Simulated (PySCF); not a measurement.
## C₃H₄F₃NS: a changed input and its effect

System: C₃H₄F₃NS, SMILES CNC(=S)C(F)(F)F.
Method of the first run: GIAO PBE0/pcSseg-1 NMR shielding, non-relativistic, IEF-PCM benzene (PySCF 2.14.0).

The geometry comes from this level: GFN2-xTB. Text and figures count atoms from 1; the logs count them from 0 in places.

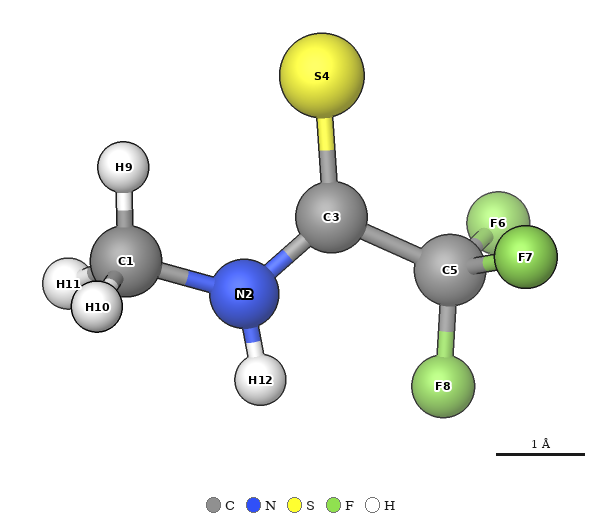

Figure 1. The structure as given in the input (ball-and-stick view, seen at a tilt; atoms are numbered from 1 in the order of the input).

The input, the first run:
```
{"job": {"kind": "nmr", "xc": "PBE0", "basis": "pcSseg-1", "solvent": "benzene", "pop": false}, "charge": 0, "multiplicity": 1}
C     -1.868695    -0.347043    -0.460218
N     -0.447669    -0.178002    -0.604496
C      0.361436     0.178187     0.398348
S     -0.083966     0.469463     1.942433
C      1.834065     0.295579     0.032430
F      2.348408     1.479386     0.364132
F      2.574962    -0.644450     0.627680
F      2.042180     0.149913    -1.295590
H     -2.127906    -0.209789     0.588064
H     -2.158983    -1.347878    -0.780540
H     -2.400487     0.389699    -1.064136
H     -0.058804    -0.318560    -1.527565
```

The first line tells a small driver script what to run in PySCF; the rest is the geometry in Å.

Launched with:
```bash
OMP_NUM_THREADS=1 python <driver script> task.json out
```

Hardware: 1 CPU thread, shared host.

Output (the first run):
```
coarse grid: 11688 points
cycle   1  E = -868.2954826168  dE =  1.370e+00  |g| = 9.405e-01  |ddm| = 3.208e+00
cycle   2  E = -867.9647670666  dE =  3.307e-01  |g| = 1.631e+00  |ddm| = 1.826e+00
cycle   3  E = -868.4560384155  dE = -4.913e-01  |g| = 2.041e-01  |ddm| = 1.346e+00
cycle   4  E = -868.4643005517  dE = -8.262e-03  |g| = 8.721e-02  |ddm| = 2.750e-01
cycle   5  E = -868.4661621522  dE = -1.862e-03  |g| = 2.281e-02  |ddm| = 1.045e-01
cycle   6  E = -868.4662744276  dE = -1.123e-04  |g| = 5.814e-03  |ddm| = 2.061e-02
cycle   7  E = -868.4662813335  dE = -6.906e-06  |g| = 1.288e-03  |ddm| = 5.332e-03
final grid: 112664 points
cycle   8  E = -868.5330836524  dE = -3.893e-05  |g| = 8.987e-03  |ddm| = 2.512e-02
cycle   9  E = -868.5330385747  dE =  4.508e-05  |g| = 1.600e-02  |ddm| = 2.433e-02
cycle  10  E = -868.5331028494  dE = -6.427e-05  |g| = 1.625e-03  |ddm| = 1.712e-02
cycle  11  E = -868.5331034260  dE = -5.767e-07  |g| = 3.430e-04  |ddm| = 1.378e-03
cycle  12  E = -868.5331034418  dE = -1.573e-08  |g| = 1.463e-04  |ddm| = 2.543e-04
cycle  13  E = -868.5331034457  dE = -3.905e-09  |g| = 4.267e-05  |ddm| = 1.219e-04
cycle  14  E = -868.5331034461  dE = -4.209e-10  |g| = 9.401e-06  |ddm| = 3.850e-05
converged SCF energy = -868.5331034461

GIAO shielding tensors (ppm)
atom      isotropic    diamagn.    paramagn.     s11        s22        s33       span
  0 C      154.996     244.709     -89.713    126.695    154.610    183.682     56.987
  1 N       97.369     328.189    -230.820    -46.777    147.093    191.790    238.567
  2 C       -5.410     257.280    -262.690   -145.966     26.122    103.613    249.579
  3 S      234.990    1056.961    -821.971   -246.545    129.167    822.348   1068.893
  4 C       61.635     241.855    -180.220     48.559     57.484     78.860     30.301
  5 F      242.863     470.248    -227.384    168.417    228.760    331.414    162.997
  6 F      241.380     471.004    -229.624    164.710    224.454    334.976    170.266
  7 F      279.646     475.049    -195.403    191.263    280.974    366.700    175.437
  8 H       26.525      28.544      -2.019     20.825     29.165     29.585      8.760
  9 H       28.664      27.771       0.893     23.402     26.651     35.939     12.537
 10 H       28.678      27.728       0.950     23.396     26.565     36.073     12.676
 11 H       24.071      34.032      -9.961     16.692     26.042     29.478     12.785
```

The input of the second run differs as follows (lines with − go, lines with + come):
```diff
-C     -1.868695    -0.347043    -0.460218
-N     -0.447669    -0.178002    -0.604496
-C      0.361436     0.178187     0.398348
-S     -0.083966     0.469463     1.942433
-C      1.834065     0.295579     0.032430
-F      2.348408     1.479386     0.364132
-F      2.574962    -0.644450     0.627680
-F      2.042180     0.149913    -1.295590
-H     -2.127906    -0.209789     0.588064
-H     -2.158983    -1.347878    -0.780540
-H     -2.400487     0.389699    -1.064136
-H     -0.058804    -0.318560    -1.527565
+C     -1.393141     0.292258    -0.774506
+N     -0.599963    -0.835320    -0.345428
+C      0.617278    -0.825002     0.210213
+S      1.368099    -2.178156     0.732338
+C      1.306859     0.524635     0.327090
+F      0.551129     1.418269     0.995663
+F      2.470571     0.458402     0.956846
+F      1.546717     1.072942    -0.881182
+H     -0.782023     1.016833    -1.310462
+H     -1.859296     0.792108     0.078992
+H     -2.171533    -0.068454    -1.442205
+H     -1.036310    -1.747575    -0.366332
```

Predict how the results change.

With the same method and basis, the second run lies 3.7 kcal/mol higher. The LUMO goes from −1.66 to −1.82 eV. The dipole moment goes from 5.41 to 5.30 D. Of all shieldings, the largest change is that of S4, by −81.1 ppm. The number of SCF iterations is the same.

Output (the second run):
```
coarse grid: 11688 points
cycle   1  E = -868.2898403559  dE =  1.366e+00  |g| = 9.420e-01  |ddm| = 3.202e+00
cycle   2  E = -867.9510596668  dE =  3.388e-01  |g| = 1.645e+00  |ddm| = 1.916e+00
cycle   3  E = -868.4501959321  dE = -4.991e-01  |g| = 2.091e-01  |ddm| = 1.421e+00
cycle   4  E = -868.4589029702  dE = -8.707e-03  |g| = 8.948e-02  |ddm| = 2.833e-01
cycle   5  E = -868.4608495523  dE = -1.947e-03  |g| = 2.384e-02  |ddm| = 1.075e-01
cycle   6  E = -868.4609715487  dE = -1.220e-04  |g| = 5.759e-03  |ddm| = 2.142e-02
cycle   7  E = -868.4609781809  dE = -6.632e-06  |g| = 1.415e-03  |ddm| = 5.441e-03
final grid: 112664 points
cycle   8  E = -868.5271227815  dE = -3.768e-05  |g| = 9.231e-03  |ddm| = 2.725e-02
cycle   9  E = -868.5270702124  dE =  5.257e-05  |g| = 1.700e-02  |ddm| = 2.598e-02
cycle  10  E = -868.5271434632  dE = -7.325e-05  |g| = 1.499e-03  |ddm| = 1.828e-02
cycle  11  E = -868.5271439368  dE = -4.736e-07  |g| = 3.958e-04  |ddm| = 1.314e-03
cycle  12  E = -868.5271439607  dE = -2.386e-08  |g| = 1.422e-04  |ddm| = 2.835e-04
cycle  13  E = -868.5271439643  dE = -3.610e-09  |g| = 4.630e-05  |ddm| = 1.270e-04
cycle  14  E = -868.5271439648  dE = -4.909e-10  |g| = 8.986e-06  |ddm| = 4.025e-05
converged SCF energy = -868.5271439648

GIAO shielding tensors (ppm)
atom      isotropic    diamagn.    paramagn.     s11        s22        s33       span
  0 C      152.750     246.581     -93.831    130.451    143.339    184.459     54.008
  1 N      102.095     325.426    -223.331    -32.467    152.454    186.298    218.765
  2 C       -7.588     255.020    -262.608   -148.144     18.463    106.918    255.062
  3 S      153.874    1055.609    -901.735   -269.189     79.312    651.500    920.689
  4 C       62.118     240.894    -178.776     47.602     52.104     86.648     39.046
  5 F      255.146     475.827    -220.681    174.300    251.082    340.054    165.754
  6 F      243.994     468.488    -224.494    187.583    226.884    317.516    129.933
  7 F      253.808     474.303    -220.494    174.495    239.869    347.061    172.567
  8 H       27.917      29.658      -1.741     23.264     29.092     31.395      8.131
  9 H       28.259      29.230      -0.971     24.229     26.344     34.204      9.976
 10 H       28.616      27.956       0.660     23.945     26.674     35.228     11.283
 11 H       24.298      32.465      -8.167     17.876     24.805     30.212     12.336
```

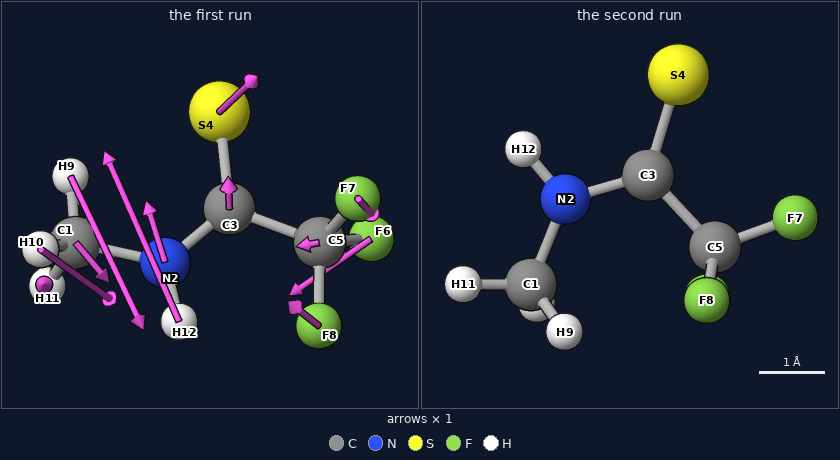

Figure 2. The two input geometries at one scale (ball-and-stick view, seen at a tilt). The pink arrows on the first give the shifts of the atoms after the best rigid fit, at true length. The largest move after the best rigid fit is that of H12, 2.96 Å. Largest moves by element: H 2.96 Å, F 1.59 Å, S 1.36 Å, N 1.04 Å, C 0.86 Å. Among the contacts that change: C5–F6 1.333 → 1.348 Å, C5–F7 1.337 → 1.325 Å, C1–N2 1.438 → 1.444 Å.

The two runs side by side:

```tsv
quantity	the first run	the second run
outcome	converged	converged
total energy (hartree)	−868.533103	−868.527144
HOMO (eV)	−6.82	−6.81
LUMO (eV)	−1.66	−1.82
dipole moment (D)	5.41	5.30
shielding of C1 (ppm)	155.0	152.7
shielding of N2 (ppm)	97.4	102.1
shielding of C3 (ppm)	−5.4	−7.6
shielding of S4 (ppm)	235.0	153.9
shielding of F6 (ppm)	242.9	255.1
shielding of F7 (ppm)	241.4	244.0
shielding of F8 (ppm)	279.6	253.8
SCF iterations	14	14
basis functions	163	163
wall time (shared host)	17 s	17 s
```

Hardware for the timed runs behind this: one thread of Arm Neoverse V1. The machines were shared with other jobs.
